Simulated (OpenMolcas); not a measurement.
# Single-point calculation, with input and output: FeCl$_{5}$F (charge −3) (part 1 of 2)

The run: single-point calculation of FeCl$_{5}$F, charge −3, multiplicity 6. Method and program: NEVPT2/ANO-R1, sfX2C (OpenMolcas 26.06).

The geometry comes from this level: GFN2-xTB.

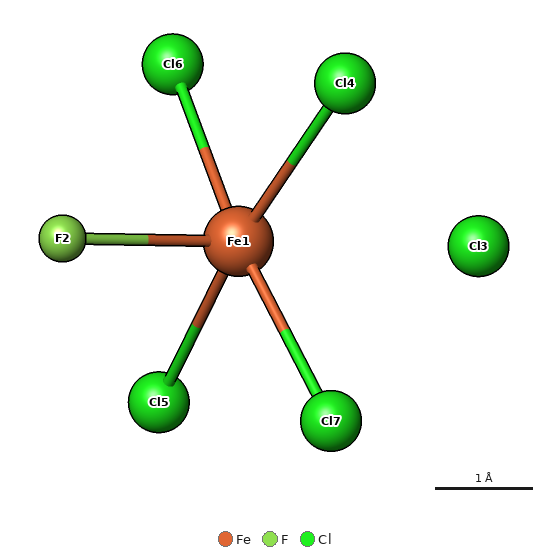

**Figure 1.** The input geometry (ball-and-stick view, seen at a tilt; atoms are numbered from 1 in the order of the input). Sticks mark near contacts. Bond lengths as drawn: Cl–Fe 2.46 to 2.52 Å and F–Fe 2.12 Å.

## Results in brief

| quantity | value |
| --- | --- |
| outcome | converged |
| total energy | −3676.840104 hartree |
| basis functions | 138 |
| hardware | 1 thread of Arm Neoverse V1, 24 GiB of memory available, shared host |
| wall time | 2.1 min |
| peak memory | 0.21 GiB |

## Input file
```
&GATEWAY
 Coord
 7
 angstrom
 Fe       0.015390      -0.005830       0.214680
 F       -0.009820      -0.014360       2.338520
 Cl       0.030400       0.010260      -2.696520
 Cl       2.474580       0.008610       0.059360
 Cl      -2.495560      -0.004020       0.010280
 Cl      -0.012890       2.488350       0.048000
 Cl      -0.002100      -2.483010       0.025690
 Basis = ANO-R1
 Group = NoSym
 RICD

&SEWARD

&RASSCF
 FileOrb = $CurrDir/step2.RasOrb
 Spin = 6
 Nactel = 11 0 0
 Inactive = 56
 Ras2 = 8
 OrbListing = Nothing

&CASPT2
 SC-NEVPT2
```

Command:
```bash
export MOLCAS_MEM=1860
pymolcas step10.input > step10.log
```

## Log
```
--- Start Module: gateway ---

                                              &GATEWAY

                       available to each process: 1.9 GB of memory, 1 thread

++    Symmetry information:
      ---------------------

                    Character Table for C1

                             E
                    a        1  x, y, xy, Rz, z, xz, Ry, yz, Rx, I
--

++    Basis set information:
      ----------------------

      Basis set label: FE.ANO-R...5S4P2D1F.

      Electronic valence basis set:
      ------------------
      Associated Effective Charge  26.000000 au
      Associated Actual Charge     26.000000 au
      Nuclear Model: Finite nucleus - Gaussian distribution
        Gaussian exponent, Xi/bohr**(-2):  2.95784E+08

      Shell  nPrim  nBasis  Cartesian Spherical Contaminant
         s      20       5        X
         p      12       4        X
         d       9       2                 X
         f       5       1                 X

      Basis set label: F.ANO-R...3S2P1D.

      Electronic valence basis set:
      ------------------
      Associated Effective Charge   9.000000 au
      Associated Actual Charge      9.000000 au
      Nuclear Model: Finite nucleus - Gaussian distribution
        Gaussian exponent, Xi/bohr**(-2):  5.35469E+08

      Shell  nPrim  nBasis  Cartesian Spherical Contaminant
         s      13       3        X
         p       8       2        X
         d       4       1                 X

      Basis set label: CL.ANO-R...4S3P1D.

      Electronic valence basis set:
      ------------------
      Associated Effective Charge  17.000000 au
      Associated Actual Charge     17.000000 au
      Nuclear Model: Finite nucleus - Gaussian distribution
        Gaussian exponent, Xi/bohr**(-2):  3.84638E+08

      Shell  nPrim  nBasis  Cartesian Spherical Contaminant
         s      17       4        X
         p      11       3        X
         d       7       1                 X
--

++    Molecular structure info:
      -------------------------

                    ************************************************
                    **** Cartesian Coordinates / bohr, angstrom ****
                    ************************************************

     Center  Label                x              y              z                     x              y              z
        1      FE1              0.029083      -0.011017       0.405686              0.015390      -0.005830       0.214680
        2      F2              -0.018557      -0.027136       4.419162             -0.009820      -0.014360       2.338520
        3      CL3              0.057448       0.019389      -5.095684              0.030400       0.010260      -2.696520
        4      CL4              4.676278       0.016271       0.112174              2.474580       0.008610       0.059360
        5      CL5             -4.715925      -0.007597       0.019426             -2.495560      -0.004020       0.010280
        6      CL6             -0.024359       4.702300       0.090707             -0.012890       2.488350       0.048000
        7      CL7             -0.003968      -4.692209       0.048547             -0.002100      -2.483010       0.025690

                    ***************************************
                    *    InterNuclear Distances / bohr    *
                    ***************************************

               1 FE1           2 F2            3 CL3           4 CL4           5 CL5           6 CL6
    1 FE1      0.000000
    2 F2       4.013791        0.000000
    3 CL3      5.501528        9.515264        0.000000
    4 CL4      4.656535        6.371304        6.960991        0.000000
    5 CL5      4.760705        6.436095        6.996440        9.392692        0.000000
    6 CL6      4.724132        6.411172        6.988205        6.637418        6.648233        0.000000
    7 CL7      4.694912        6.392604        6.976105        6.639167        6.644469        9.394626

               7 CL7
    7 CL7      0.000000

                    *******************************************
                    *    InterNuclear Distances / angstrom    *
                    *******************************************

               1 FE1           2 F2            3 CL3           4 CL4           5 CL5           6 CL6
    1 FE1      0.000000
    2 F2       2.124007        0.000000
    3 CL3      2.911283        5.035261        0.000000
    4 CL4      2.464132        3.371549        3.683598        0.000000
    5 CL5      2.519256        3.405835        3.702357        4.970398        0.000000
    6 CL6      2.499903        3.392646        3.697999        3.512370        3.518093        0.000000
    7 CL7      2.484440        3.382821        3.691596        3.513296        3.516102        4.971422

               7 CL7
    7 CL7      0.000000
--

            Nuclear Potential Energy           1026.94753066 au

--- Stop Module: gateway /rc=_RC_ALL_IS_WELL_ ---
--- Module gateway spent 2 seconds ---

--- Start Module: seward ---

                                              &SEWARD

                       available to each process: 1.9 GB of memory, 1 thread

               SEWARD will generate:
                  Multipole Moment integrals up to order  2
                  Kinetic Energy integrals
                  Nuclear Attraction integrals (finite nuclei - Gaussian type)
                  One-Electron Hamiltonian integrals
                  Velocity integrals
                  Relativistic X2C integrals
                  Orbital angular momentum around (  0.0036   0.0008  -0.2485 )
                  Velocity quadrupole around (  0.0036   0.0008  -0.2485 )
                  Atomic mean-field integrals
                  RI decomposed two-electron repulsion integrals stored Cholesky style
                   - acCD auxiliary basis
                   - CD Threshold:   1.00E-04

                   Integrals are discarded if absolute value <: 1.00E-14
                   Integral cutoff threshold is set to       <: 1.00E-16

            Nuclear Potential Energy           1026.94753066 au

      Basis set specifications :
      Symmetry species         a
      Basis functions          138

--- Stop Module: seward /rc=_RC_ALL_IS_WELL_ ---
--- Module seward spent 12 seconds ---

--- Start Module: rasscf ---

                                              &RASSCF

                       available to each process: 1.9 GB of memory, 1 thread

      Header of the ONEINT file:
      --------------------------

      OrdInt status: non-squared

      Cartesian coordinates in angstrom:
      -----------------------------------------------------
      No.  Label        X            Y            Z
      -----------------------------------------------------
       1   FE1        0.01539000  -0.00583000   0.21468000
       2   F2        -0.00982000  -0.01436000   2.33852000
       3   CL3        0.03040000   0.01026000  -2.69652000
       4   CL4        2.47458000   0.00861000   0.05936000
       5   CL5       -2.49556000  -0.00402000   0.01028000
       6   CL6       -0.01289000   2.48835000   0.04800000
       7   CL7       -0.00210000  -2.48301000   0.02569000
      -----------------------------------------------------
      Nuclear repulsion energy = 1026.94753066

++    Wave function specifications:
      -----------------------------

      Number of closed shell electrons         112
      Number of electrons in active shells      11
      Max number of holes in RAS1 space          0
      Max nr of electrons in RAS3 space          0
      Number of inactive orbitals               56
      Number of active orbitals                  8
      Number of secondary orbitals              74
      Spin quantum number                      2.5
      State symmetry                             1
--

++    Orbital specifications:
      -----------------------

      Symmetry species                           1
                                                 a
      Frozen orbitals                            0
      Inactive orbitals                         56
      Active orbitals                            8
      RAS1 orbitals                              0
      RAS2 orbitals                              8
      RAS3 orbitals                              0
      Secondary orbitals                        74
      Deleted orbitals                           0
      Number of basis functions                138
--

++    CI expansion specifications:
      ----------------------------

      Number of CSFs                            56
      Number of determinants                    56
      Number of root(s) required                 1
      Root chosen for geometry opt.              1
      CI root used                               1

      highest root included in the CI            1
      max. size of the explicit Hamiltonian     56
--

++    Optimization specifications:
      ----------------------------

      RASSCF algorithm: LK RI/DF
      Maximum number of macro iterations       200
      Maximum number of SX iterations          100
      Threshold for RASSCF energy            1.000E-08
      Threshold for max MO rotation          1.000E-01
      Threshold for max BLB element          1.000E-04
      Level shift parameter                  5.000E-01
      Make Quasi-Newton update
--

      The MO-coefficients are taken from the file:
      step2.RasOrb
      Title: RASSCF average (pseudo-natural) orbitals

      Total molecular charge   -3.00

      ************************************************************************************************************************
      *                                            Wave function control section                                             *
      ************************************************************************************************************************

                                         RASSCF iterations: Energy and convergence statistics
                                         ----------------------------------------------------

          iter iter root      energy       change     param      element    value   shift minimum  type update hh:mm:ss
 Nr of preliminary CI iterations:   1
      Total energies have been shifted. Add                -3000.00 au
        1   1    8    1  -675.51786922    0.00E+00  -1.50E-02   33 138 1 -4.96E-02*  0.77   0.00    SX    NO    0:00:02
        2   1    8    1  -675.52034017   -2.47E-03*  1.02E-02   33 138 1 -1.28E-02*  0.76   0.00    SX    NO    0:00:01
        3   1    7    1  -675.52087550   -5.35E-04*  6.91E-03   62 118 1  5.32E-03*  0.76   0.00    SX    NO    0:00:01
        4   1    7    1  -675.52107734   -2.02E-04*  4.72E-03   61 112 1 -2.31E-03*  0.76   0.00    SX    NO    0:00:01
        5   1    7    1  -675.52115403   -7.67E-05*  1.07E-02   62 118 1  1.44E-03*  0.76   1.84    QN   YES    0:00:01
        6   1    6    1  -675.52122638   -7.24E-05* -8.30E-04   34 137 1 -1.83E-03*  0.75   0.89    QN   YES    0:00:01
        7   1    6    1  -675.52122639   -5.48E-09  -4.84E-04   34 137 1  1.40E-03*  0.75   0.42    LS   YES    0:00:01
        8   1    6    1  -675.52122736   -9.72E-07* -7.61E-04   62 118 1 -5.79E-04*  0.75   0.71    QN   YES    0:00:01
        9   1    6    1  -675.52123052   -3.16E-06* -1.18E-03   34 137 1  5.67E-04*  0.75   1.76    QN   YES    0:00:01
       10   1    5    1  -675.52123264   -2.12E-06*  3.07E-04   33 129 1  3.23E-04*  0.75   0.96    QN   YES    0:00:01
       11   1    5    1  -675.52123282   -1.85E-07*  2.23E-03   34 137 1  2.99E-04*  0.75   1.58    QN   YES    0:00:01
       12   1    6    1  -675.52123272    1.06E-07*  7.72E-04   34 137 1 -8.47E-04*  0.75   0.50    LS   YES    0:00:01
       13   1    5    1  -675.52123300   -2.83E-07*  1.15E-03   35 136 1  4.55E-04*  0.75   2.50    LS   YES    0:00:01
       14   1    5    1  -675.52123294    6.39E-08*  1.08E-03   34 137 1  4.50E-04*  0.75   0.47    QN   YES    0:00:01
       15   1    5    1  -675.52123310   -1.67E-07*  9.14E-04   34 137 1 -1.54E-04*  0.75   1.11    QN   YES    0:00:01
       16   1    5    1  -675.52123315   -5.10E-08*  8.77E-03   35 136 1  1.79E-04*  0.75   2.50    QN   YES    0:00:01
       17   1    5    1  -675.52123335   -1.91E-07* -3.28E-04   42 121 1 -2.55E-04*  0.75   0.76    QN   YES    0:00:01
       18   1    5    1  -675.52123351   -1.66E-07*  1.00E-02   34 137 1  6.96E-04*  0.75   2.50    QN   YES    0:00:01
       19   1    5    1  -675.52123433   -8.21E-07*  1.05E-01*  34 137 1  4.63E-04*  0.76   1.62    QN   YES    0:00:01
       20   1    7    1  -675.52125071   -1.64E-05*  1.97E-02   35 136 1 -2.70E-03*  0.76   1.53    SX   YES    0:00:01
       21   1    6    1  -675.52126536   -1.47E-05*  2.77E-02   35 136 1  2.67E-03*  0.76   2.50    LS   YES    0:00:01
       22   1    7    1  -675.52127470   -9.33E-06*  5.76E-02   35 136 1  5.32E-03*  0.76   0.97    QN   YES    0:00:01
       23   1    7    1  -675.52129864   -2.39E-05* -1.74E-01*  35 136 1  7.05E-03*  0.75   1.85    QN   YES    0:00:01
       24   1    8    1  -675.52136552   -6.69E-05*  1.54E-01*  35 136 1  1.64E-02*  0.76   0.99    QN   YES    0:00:01
       25   1    7    1  -675.52129378    7.17E-05*  2.79E-01*  34 137 1 -6.23E-03*  0.76  -0.49    QN   YES    0:00:01
       26   1    8    1  -675.52147539   -1.82E-04*  2.11E-01*  35 136 1  1.45E-02*  0.76   2.50    LS   YES    0:00:01
       27   1    9    1  -675.52178875   -3.13E-04*  1.81E-01*  35 136 1  1.69E-02*  0.76   2.50    LS   YES    0:00:01
       28   1    9    1  -675.52225505   -4.66E-04*  1.77E-01*  33 129 1 -2.10E-02*  0.75   2.50    QN   YES    0:00:01
       29   1    9    1  -675.52185299    4.02E-04*  1.30E-01*  33 129 1 -1.26E-02*  0.76  -0.50    LS   YES    0:00:01
       30   1    9    1  -675.52213136   -2.78E-04* -3.34E-01*  33 129 1 -1.95E-02*  0.75   2.50    QN   YES    0:00:01
       31   1    9    1  -675.52348755   -1.36E-03*  1.94E-01*  35 136 1  3.79E-02*  0.72   1.03    QN   YES    0:00:01
       32   1   25    1  -675.52422187   -7.34E-04* -7.21E-02   35 136 1  5.28E-02*  0.68   0.89    QN   YES    0:00:01
       33   1   28    1  -675.52310097    1.12E-03* -2.26E-02   34 131 1  4.58E-02*  0.67   0.24    SX   YES    0:00:01
       34   1   25    1  -675.52676502   -3.66E-03*  2.71E-01*  58 120 1  2.35E-02*  0.64   2.50    QN   YES    0:00:01
       35   1   60    1  -675.53313489   -6.37E-03* -6.95E-02   59 121 1 -2.47E-02*  0.54   1.06    QN   YES    0:00:01
       36   1  101    1  -675.53685024   -3.72E-03* -7.33E-02   35 136 1 -1.04E-01*  0.56   2.50    LS   YES    0:00:01
       37   1  101    1  -675.53395919    2.89E-03* -1.72E-01*  35 136 1 -1.97E-01*  0.59   0.20    QN   YES    0:00:02
       38   1   19    1  -675.54303926   -9.08E-03* -3.54E-01*  35 136 1 -2.30E-01*  0.60   2.49    QN   YES    0:00:01
       39   1   53    1  -675.55699137   -1.40E-02* -1.49E-01*  35 136 1 -2.45E-01*  0.59   1.14    QN   YES    0:00:01
       40   1   48    1  -675.56818335   -1.12E-02* -1.27E-01*  35 136 1 -2.04E-01*  0.58   1.23    QN   YES    0:00:01
       41   1   60    1  -675.57224984   -4.07E-03*  1.56E-01*  35 136 1 -1.85E-01*  0.57   1.84    QN   YES    0:00:01
       42   1  101    1  -675.57648289   -4.23E-03*  1.81E-01*  35 136 1 -1.66E-01*  0.56   2.07    QN   YES    0:00:01
       43   1   42    1  -675.58020349   -3.72E-03* -2.05E-01*  35 136 1 -1.49E-01*  0.55   2.13    QN   YES    0:00:01
       44   1   98    1  -675.58331222   -3.11E-03* -2.38E-01*  35 136 1 -1.34E-01*  0.55   2.25    QN   YES    0:00:01
       45   1  101    1  -675.58577144   -2.46E-03* -2.88E-01*  35 136 1 -1.25E-01*  0.54   2.50    QN   YES    0:00:01
```
